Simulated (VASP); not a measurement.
## Geometry relaxation of CuSi64 (part 1 of 5)

- system: CuSi64 (defect cell, 65 atoms in the cell)
- method: Kohn-Sham DFT of a periodic cell, PBEsol, VASP PAW PBE potentials, recommended (VASP 6.6.1)

The run did not end well.

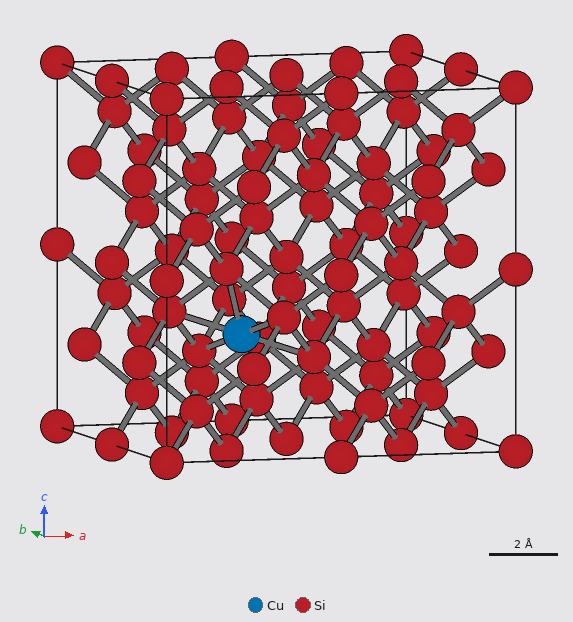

**Figure 1.** The input geometry (ball-and-stick view of the cell of the calculation, seen slightly off an axis). Near neighbours in the crystal (not all of them lie inside the picture): Cu has 6 Si at 2.25 Å; Si has 1 Cu at 2.25 Å and 4 Si at 2.35 Å; Si has 4 Si at 2.35 Å.

Outcome

| quantity | value |
| --- | --- |
| outcome | stopped at the time limit |
| hardware | 1 thread of Intel Xeon @ 2.90GHz (Ice Lake), 64 GiB of memory available, shared host |
| wall time | 3.4 h |

The run was cut off by its time limit, so the output is incomplete.

INCAR
```
PREC = Accurate
ENCUT = 520
EDIFF = 1E-7
ISMEAR = 0
SIGMA = 0.03
LREAL = F
LASPH = T
NELM = 80
ALGO = Normal
ISIF = 2
LWAVE = F
LCHARG = F
GGA = PS
IBRION = 2
NSW = 40
EDIFFG = -0.01
```

KPOINTS
```
Automatic mesh
0
Gamma
  2 2 2
```

POSCAR
```
CuSi64
1.0
   10.8620000000      0.0000000000      0.0000000000
    0.0000000000     10.8620000000      0.0000000000
    0.0000000000      0.0000000000     10.8620000000
Cu Si
1 64
Direct
    0.3125000000      0.3125000000      0.3125000000
    0.5000000000      0.2500000000      0.2500000000
    0.2500000000      0.5000000000      0.2500000000
    0.2500000000      0.2500000000      0.5000000000
    0.1250000000      0.3750000000      0.3750000000
    0.3750000000      0.1250000000      0.3750000000
    0.3750000000      0.3750000000      0.1250000000
    0.5000000000      0.5000000000      0.5000000000
    0.0000000000      0.2500000000      0.2500000000
    0.2500000000      0.0000000000      0.2500000000
    0.2500000000      0.2500000000      0.0000000000
    0.1250000000      0.1250000000      0.1250000000
    0.6250000000      0.3750000000      0.3750000000
    0.3750000000      0.6250000000      0.3750000000
    0.3750000000      0.3750000000      0.6250000000
    0.0000000000      0.5000000000      0.5000000000
    0.5000000000      0.0000000000      0.5000000000
    0.5000000000      0.5000000000      0.0000000000
    0.1250000000      0.1250000000      0.6250000000
    0.1250000000      0.6250000000      0.1250000000
    0.6250000000      0.1250000000      0.1250000000
    0.0000000000      0.0000000000      0.5000000000
    0.0000000000      0.5000000000      0.0000000000
    0.5000000000      0.0000000000      0.0000000000
    0.5000000000      0.2500000000      0.7500000000
    0.5000000000      0.7500000000      0.2500000000
    0.2500000000      0.5000000000      0.7500000000
    0.7500000000      0.5000000000      0.2500000000
    0.2500000000      0.7500000000      0.5000000000
    0.7500000000      0.2500000000      0.5000000000
    0.1250000000      0.6250000000      0.6250000000
    0.6250000000      0.1250000000      0.6250000000
    0.6250000000      0.6250000000      0.1250000000
    0.1250000000      0.3750000000      0.8750000000
    0.1250000000      0.8750000000      0.3750000000
    0.3750000000      0.1250000000      0.8750000000
    0.8750000000      0.1250000000      0.3750000000
    0.3750000000      0.8750000000      0.1250000000
    0.8750000000      0.3750000000      0.1250000000
    0.0000000000      0.0000000000      0.0000000000
    0.0000000000      0.2500000000      0.7500000000
    0.0000000000      0.7500000000      0.2500000000
    0.2500000000      0.0000000000      0.7500000000
    0.7500000000      0.0000000000      0.2500000000
    0.2500000000      0.7500000000      0.0000000000
    0.7500000000      0.2500000000      0.0000000000
    0.6250000000      0.6250000000      0.6250000000
    0.6250000000      0.3750000000      0.8750000000
    0.6250000000      0.8750000000      0.3750000000
    0.3750000000      0.6250000000      0.8750000000
    0.8750000000      0.6250000000      0.3750000000
    0.3750000000      0.8750000000      0.6250000000
    0.8750000000      0.3750000000      0.6250000000
    0.5000000000      0.7500000000      0.7500000000
    0.7500000000      0.5000000000      0.7500000000
    0.7500000000      0.7500000000      0.5000000000
    0.1250000000      0.8750000000      0.8750000000
    0.8750000000      0.1250000000      0.8750000000
    0.8750000000      0.8750000000      0.1250000000
    0.0000000000      0.7500000000      0.7500000000
    0.7500000000      0.0000000000      0.7500000000
    0.7500000000      0.7500000000      0.0000000000
    0.6250000000      0.8750000000      0.8750000000
    0.8750000000      0.6250000000      0.8750000000
    0.8750000000      0.8750000000      0.6250000000
```

Run as:
```bash
cat potpaw_PBE.64/Cu/POTCAR potpaw_PBE.64/Si/POTCAR > POTCAR
mpirun -np 1 vasp_std > vasp.out
```

OSZICAR
```
N       E                     dE             d eps       ncg     rms          rms(c)
DAV:   1     0.888160849097E+03    0.88816E+03   -0.10154E+05  1328   0.135E+03
DAV:   2    -0.247043022458E+03   -0.11352E+04   -0.10679E+04  1440   0.218E+02
DAV:   3    -0.372993745405E+03   -0.12595E+03   -0.12084E+03  1696   0.684E+01
DAV:   4    -0.379490559858E+03   -0.64968E+01   -0.64501E+01  2072   0.208E+01
DAV:   5    -0.379608725163E+03   -0.11817E+00   -0.11738E+00  1616   0.204E+00    0.320E+01
DAV:   6    -0.375759707591E+03    0.38490E+01   -0.10068E+02  2008   0.793E+01    0.214E+01
DAV:   7    -0.370428715150E+03    0.53310E+01   -0.57954E+01  2024   0.520E+01    0.129E+01
DAV:   8    -0.371803717060E+03   -0.13750E+01   -0.20165E+01  2080   0.237E+01    0.105E+01
DAV:   9    -0.370007219373E+03    0.17965E+01   -0.12499E+01  1984   0.309E+01    0.135E+00
DAV:  10    -0.370081134944E+03   -0.73916E-01   -0.10331E+00  2032   0.383E+00    0.886E-01
DAV:  11    -0.370083739904E+03   -0.26050E-02   -0.35850E-02  1856   0.331E-01    0.776E-01
DAV:  12    -0.370083902833E+03   -0.16293E-03   -0.26399E-02  1984   0.187E+00    0.435E-01
DAV:  13    -0.370085495164E+03   -0.15923E-02   -0.12808E-02  1888   0.244E-01    0.300E-01
DAV:  14    -0.370084377047E+03    0.11181E-02   -0.35187E-03  2000   0.540E-01    0.143E-01
DAV:  15    -0.370084230050E+03    0.14700E-03   -0.11236E-03  2024   0.176E-01    0.835E-02
DAV:  16    -0.370084147630E+03    0.82420E-04   -0.19480E-04  2080   0.132E-01    0.357E-02
DAV:  17    -0.370084136249E+03    0.11381E-04   -0.16365E-04  2096   0.932E-02    0.118E-02
DAV:  18    -0.370084138820E+03   -0.25714E-05   -0.23959E-05  2064   0.150E-02    0.106E-02
DAV:  19    -0.370084138548E+03    0.27165E-06   -0.20891E-06  1904   0.553E-03    0.707E-03
DAV:  20    -0.370084138895E+03   -0.34626E-06   -0.17299E-06  1968   0.127E-02    0.416E-03
DAV:  21    -0.370084138977E+03   -0.82178E-07   -0.56901E-07  1320   0.264E-03
   1 F= -.37008414E+03 E0= -.37007981E+03  d E =-.370084E+03
       N       E                     dE             d eps       ncg     rms          rms(c)
DAV:   1    -0.370375958669E+03   -0.29182E+00   -0.98611E+00  1568   0.705E+00    0.150E+00
DAV:   2    -0.370450420030E+03   -0.74461E-01   -0.94576E-01  1856   0.238E+00    0.660E-01
DAV:   3    -0.370440818144E+03    0.96019E-02   -0.57695E-02  2080   0.204E+00    0.511E-01
DAV:   4    -0.370439471490E+03    0.13467E-02   -0.24245E-02  1880   0.131E+00    0.369E-01
DAV:   5    -0.370438885551E+03    0.58594E-03   -0.38036E-03  2072   0.453E-01    0.171E-01
DAV:   6    -0.370438910586E+03   -0.25035E-04   -0.10971E-03  2072   0.176E-01    0.523E-02
DAV:   7    -0.370438885471E+03    0.25115E-04   -0.20602E-04  2088   0.134E-01    0.218E-02
DAV:   8    -0.370438882524E+03    0.29467E-05   -0.30222E-05  1968   0.203E-02    0.143E-02
DAV:   9    -0.370438881948E+03    0.57648E-06   -0.58637E-06  1960   0.752E-03    0.394E-03
DAV:  10    -0.370438881813E+03    0.13481E-06   -0.16288E-06  1752   0.116E-02    0.199E-03
DAV:  11    -0.370438881799E+03    0.14395E-07   -0.32948E-07  1176   0.135E-03
   2 F= -.37043888E+03 E0= -.37043454E+03  d E =-.354743E+00
       N       E                     dE             d eps       ncg     rms          rms(c)
DAV:   1    -0.370438935953E+03   -0.54140E-04   -0.20490E-03  1530   0.984E-02    0.216E-02
DAV:   2    -0.370438951427E+03   -0.15474E-04   -0.19823E-04  1864   0.364E-02    0.848E-03
DAV:   3    -0.370438949423E+03    0.20038E-05   -0.11972E-05  2112   0.296E-02    0.594E-03
DAV:   4    -0.370438949079E+03    0.34490E-06   -0.55153E-06  1848   0.194E-02    0.346E-03
DAV:   5    -0.370438948959E+03    0.11998E-06   -0.70891E-07  1600   0.617E-03    0.179E-03
DAV:   6    -0.370438948922E+03    0.36081E-07   -0.20316E-07  1168   0.221E-03
   3 F= -.37043895E+03 E0= -.37043460E+03  d E =-.354810E+00
       N       E                     dE             d eps       ncg     rms          rms(c)
DAV:   1    -0.370495690917E+03   -0.56742E-01   -0.99929E-01  1368   0.198E+00    0.557E-01
DAV:   2    -0.370503404442E+03   -0.77135E-02   -0.92331E-02  1968   0.120E+00    0.241E-01
DAV:   3    -0.370502559831E+03    0.84461E-03   -0.75431E-03  2090   0.842E-01    0.146E-01
DAV:   4    -0.370502328269E+03    0.23156E-03   -0.20272E-03  1952   0.411E-01    0.777E-02
DAV:   5    -0.370502284873E+03    0.43397E-04   -0.55183E-04  2114   0.146E-01    0.292E-02
DAV:   6    -0.370502283761E+03    0.11119E-05   -0.95912E-05  1992   0.374E-02    0.212E-02
DAV:   7    -0.370502280291E+03    0.34702E-05   -0.25293E-05  2040   0.478E-02    0.925E-03
DAV:   8    -0.370502280149E+03    0.14137E-06   -0.55335E-06  1968   0.709E-03    0.341E-03
DAV:   9    -0.370502280200E+03   -0.50186E-07   -0.75841E-07  1848   0.441E-03
   4 F= -.37050228E+03 E0= -.37049782E+03  d E =-.633313E-01
       N       E                     dE             d eps       ncg     rms          rms(c)
DAV:   1    -0.370511444650E+03   -0.91645E-02   -0.47054E-01  1368   0.136E+00    0.376E-01
DAV:   2    -0.370515039410E+03   -0.35948E-02   -0.42990E-02  1952   0.819E-01    0.163E-01
DAV:   3    -0.370514658057E+03    0.38135E-03   -0.35342E-03  2106   0.571E-01    0.989E-02
DAV:   4    -0.370514551062E+03    0.10699E-03   -0.91735E-04  1992   0.278E-01    0.527E-02
DAV:   5    -0.370514530838E+03    0.20224E-04   -0.25368E-04  2130   0.970E-02    0.194E-02
```

Parts of OUTCAR
```
PREC = Accurate
   ENCUT = 520
   EDIFF = 1E-7
   ISMEAR = 0
   LREAL = F
   LASPH = T
   NELM = 80
   ISIF = 2
   GGA = PS
   IBRION = 2
   NSW = 40
   EDIFFG = -0.01

 ion  position               nearest neighbor table
   1  0.312  0.312  0.312-   2 2.25   3 2.25   4 2.25   5 2.25   6 2.25   7 2.25
   2  0.500  0.250  0.250-   1 2.25   6 2.35   7 2.35  13 2.35  21 2.35
   3  0.250  0.500  0.250-   1 2.25   5 2.35   7 2.35  14 2.35  20 2.35
   4  0.250  0.250  0.500-   1 2.25   5 2.35   6 2.35  15 2.35  19 2.35
   5  0.125  0.375  0.375-   1 2.25   3 2.35   4 2.35   9 2.35  16 2.35
   6  0.375  0.125  0.375-   1 2.25   2 2.35   4 2.35  10 2.35  17 2.35
   7  0.375  0.375  0.125-   1 2.25   2 2.35   3 2.35  11 2.35  18 2.35
   8  0.500  0.500  0.500-  13 2.35  14 2.35  15 2.35  47 2.35
   9  0.000  0.250  0.250-   5 2.35  12 2.35  37 2.35  39 2.35
  10  0.250  0.000  0.250-   6 2.35  12 2.35  35 2.35  38 2.35
  11  0.250  0.250  0.000-   7 2.35  12 2.35  34 2.35  36 2.35
  12  0.125  0.125  0.125-   9 2.35  10 2.35  11 2.35  40 2.35
  13  0.625  0.375  0.375-   2 2.35   8 2.35  28 2.35  30 2.35
  14  0.375  0.625  0.375-   3 2.35   8 2.35  26 2.35  29 2.35
  15  0.375  0.375  0.625-   4 2.35   8 2.35  25 2.35  27 2.35
  16  0.000  0.500  0.500-   5 2.35  31 2.35  51 2.35  53 2.35
  17  0.500  0.000  0.500-   6 2.35  32 2.35  49 2.35  52 2.35
  18  0.500  0.500  0.000-   7 2.35  33 2.35  48 2.35  50 2.35
  19  0.125  0.125  0.625-   4 2.35  22 2.35  41 2.35  43 2.35
  20  0.125  0.625  0.125-   3 2.35  23 2.35  42 2.35  45 2.35
  21  0.625  0.125  0.125-   2 2.35  24 2.35  44 2.35  46 2.35
  22  0.000  0.000  0.500-  19 2.35  35 2.35  37 2.35  65 2.35
  23  0.000  0.500  0.000-  20 2.35  34 2.35  39 2.35  64 2.35
  24  0.500  0.000  0.000-  21 2.35  36 2.35  38 2.35  63 2.35
  25  0.500  0.250  0.750-  15 2.35  32 2.35  36 2.35  48 2.35
  26  0.500  0.750  0.250-  14 2.35  33 2.35  38 2.35  49 2.35
  27  0.250  0.500  0.750-  15 2.35  31 2.35  34 2.35  50 2.35
  28  0.750  0.500  0.250-  13 2.35  33 2.35  39 2.35  51 2.35
  29  0.250  0.750  0.500-  14 2.35  31 2.35  35 2.35  52 2.35
  30  0.750  0.250  0.500-  13 2.35  32 2.35  37 2.35  53 2.35
  31  0.125  0.625  0.625-  16 2.35  27 2.35  29 2.35  60 2.35
  32  0.625  0.125  0.625-  17 2.35  25 2.35  30 2.35  61 2.35
  33  0.625  0.625  0.125-  18 2.35  26 2.35  28 2.35  62 2.35
  34  0.125  0.375  0.875-  11 2.35  23 2.35  27 2.35  41 2.35
  35  0.125  0.875  0.375-  10 2.35  22 2.35  29 2.35  42 2.35
  36  0.375  0.125  0.875-  11 2.35  24 2.35  25 2.35  43 2.35
  37  0.875  0.125  0.375-   9 2.35  22 2.35  30 2.35  44 2.35
  38  0.375  0.875  0.125-  10 2.35  24 2.35  26 2.35  45 2.35
  39  0.875  0.375  0.125-   9 2.35  23 2.35  28 2.35  46 2.35
  40  0.000  0.000  0.000-  12 2.35  57 2.35  58 2.35  59 2.35
  41  0.000  0.250  0.750-  19 2.35  34 2.35  53 2.35  58 2.35
  42  0.000  0.750  0.250-  20 2.35  35 2.35  51 2.35  59 2.35
  43  0.250  0.000  0.750-  19 2.35  36 2.35  52 2.35  57 2.35
  44  0.750  0.000  0.250-  21 2.35  37 2.35  49 2.35  59 2.35
  45  0.250  0.750  0.000-  20 2.35  38 2.35  50 2.35  57 2.35
  46  0.750  0.250  0.000-  21 2.35  39 2.35  48 2.35  58 2.35
  47  0.625  0.625  0.625-   8 2.35  54 2.35  55 2.35  56 2.35
  48  0.625  0.375  0.875-  18 2.35  25 2.35  46 2.35  55 2.35
  49  0.625  0.875  0.375-  17 2.35  26 2.35  44 2.35  56 2.35
  50  0.375  0.625  0.875-  18 2.35  27 2.35  45 2.35  54 2.35
  51  0.875  0.625  0.375-  16 2.35  28 2.35  42 2.35  56 2.35
  52  0.375  0.875  0.625-  17 2.35  29 2.35  43 2.35  54 2.35
  53  0.875  0.375  0.625-  16 2.35  30 2.35  41 2.35  55 2.35
  54  0.500  0.750  0.750-  47 2.35  50 2.35  52 2.35  63 2.35
  55  0.750  0.500  0.750-  47 2.35  48 2.35  53 2.35  64 2.35
  56  0.750  0.750  0.500-  47 2.35  49 2.35  51 2.35  65 2.35
  57  0.125  0.875  0.875-  40 2.35  43 2.35  45 2.35  60 2.35
  58  0.875  0.125  0.875-  40 2.35  41 2.35  46 2.35  61 2.35
  59  0.875  0.875  0.125-  40 2.35  42 2.35  44 2.35  62 2.35
  60  0.000  0.750  0.750-  31 2.35  57 2.35  64 2.35  65 2.35
  61  0.750  0.000  0.750-  32 2.35  58 2.35  63 2.35  65 2.35
  62  0.750  0.750  0.000-  33 2.35  59 2.35  63 2.35  64 2.35
  63  0.625  0.875  0.875-  24 2.35  54 2.35  61 2.35  62 2.35
  64  0.875  0.625  0.875-  23 2.35  55 2.35  60 2.35  62 2.35
  65  0.875  0.875  0.625-  22 2.35  56 2.35  60 2.35  61 2.35

  LATTYP: Found a simple cubic cell.
 ALAT       =    10.8620000000

  Lattice vectors:

 A1 = (  10.8620000000,   0.0000000000,   0.0000000000)
 A2 = (   0.0000000000,  10.8620000000,   0.0000000000)
 A3 = (   0.0000000000,   0.0000000000,  10.8620000000)

Analysis of symmetry for initial positions (statically):
=====================================================================
 Subroutine PRICEL returns:
 Original cell was already a primitive cell.

 Routine SETGRP: Setting up the symmetry group for a
 simple cubic supercell.

 Subroutine GETGRP returns: Found 12 space group operations
 (whereof  6 operations were pure point group operations)
 out of a pool of 48 trial point group operations.

The static configuration has the point symmetry C_3v.
 The point group associated with its full space group is D_3d.

Analysis of symmetry for dynamics (positions and initial velocities):
=====================================================================
 Subroutine PRICEL returns:
 Original cell was already a primitive cell.

 Routine SETGRP: Setting up the symmetry group for a
 simple cubic supercell.

 Subroutine GETGRP returns: Found 12 space group operations
 (whereof  6 operations were pure point group operations)
 out of a pool of 48 trial point group operations.

The dynamic configuration has the point symmetry C_3v.
 The point group associated with its full space group is D_3d.

 Subroutine INISYM returns: Found 12 space group operations
 (whereof  6 operations are pure point group operations),
 and found     1 'primitive' translations

----------------------------------------------------------------------------------------

                                     Primitive cell

  volume of cell :    1281.5318

  direct lattice vectors                    reciprocal lattice vectors
    10.862000000  0.000000000  0.000000000     0.092064077  0.000000000  0.000000000
     0.000000000 10.862000000  0.000000000     0.000000000  0.092064077  0.000000000
     0.000000000  0.000000000 10.862000000     0.000000000  0.000000000  0.092064077

  length of vectors
    10.862000000 10.862000000 10.862000000     0.092064077  0.092064077  0.092064077

  position of ions in fractional coordinates (direct lattice)
     0.312500000  0.312500000  0.312500000
     0.500000000  0.250000000  0.250000000
     0.250000000  0.500000000  0.250000000
     0.250000000  0.250000000  0.500000000
     0.125000000  0.375000000  0.375000000
     0.375000000  0.125000000  0.375000000
     0.375000000  0.375000000  0.125000000
     0.500000000  0.500000000  0.500000000
     0.000000000  0.250000000  0.250000000
     0.250000000  0.000000000  0.250000000
     0.250000000  0.250000000  0.000000000
     0.125000000  0.125000000  0.125000000
     0.625000000  0.375000000  0.375000000
     0.375000000  0.625000000  0.375000000
     0.375000000  0.375000000  0.625000000
     0.000000000  0.500000000  0.500000000
     0.500000000  0.000000000  0.500000000
     0.500000000  0.500000000  0.000000000
     0.125000000  0.125000000  0.625000000
     0.125000000  0.625000000  0.125000000
     0.625000000  0.125000000  0.125000000
     0.000000000  0.000000000  0.500000000
     0.000000000  0.500000000  0.000000000
     0.500000000  0.000000000  0.000000000
     0.500000000  0.250000000  0.750000000
     0.500000000  0.750000000  0.250000000
     0.250000000  0.500000000  0.750000000
     0.750000000  0.500000000  0.250000000
     0.250000000  0.750000000  0.500000000
     0.750000000  0.250000000  0.500000000
     0.125000000  0.625000000  0.625000000
     0.625000000  0.125000000  0.625000000
     0.625000000  0.625000000  0.125000000
     0.125000000  0.375000000  0.875000000
     0.125000000  0.875000000  0.375000000
     0.375000000  0.125000000  0.875000000
     0.875000000  0.125000000  0.375000000
     0.375000000  0.875000000  0.125000000
     0.875000000  0.375000000  0.125000000
     0.000000000  0.000000000  0.000000000
     0.000000000  0.250000000  0.750000000
     0.000000000  0.750000000  0.250000000
     0.250000000  0.000000000  0.750000000
     0.750000000  0.000000000  0.250000000
     0.250000000  0.750000000  0.000000000
     0.750000000  0.250000000  0.000000000
     0.625000000  0.625000000  0.625000000
     0.625000000  0.375000000  0.875000000
     0.625000000  0.875000000  0.375000000
     0.375000000  0.625000000  0.875000000
     0.875000000  0.625000000  0.375000000
     0.375000000  0.875000000  0.625000000
     0.875000000  0.375000000  0.625000000
     0.500000000  0.750000000  0.750000000
     0.750000000  0.500000000  0.750000000
     0.750000000  0.750000000  0.500000000
     0.125000000  0.875000000  0.875000000
     0.875000000  0.125000000  0.875000000
     0.875000000  0.875000000  0.125000000
     0.000000000  0.750000000  0.750000000
     0.750000000  0.000000000  0.750000000
     0.750000000  0.750000000  0.000000000
     0.625000000  0.875000000  0.875000000
     0.875000000  0.625000000  0.875000000
     0.875000000  0.875000000  0.625000000
```
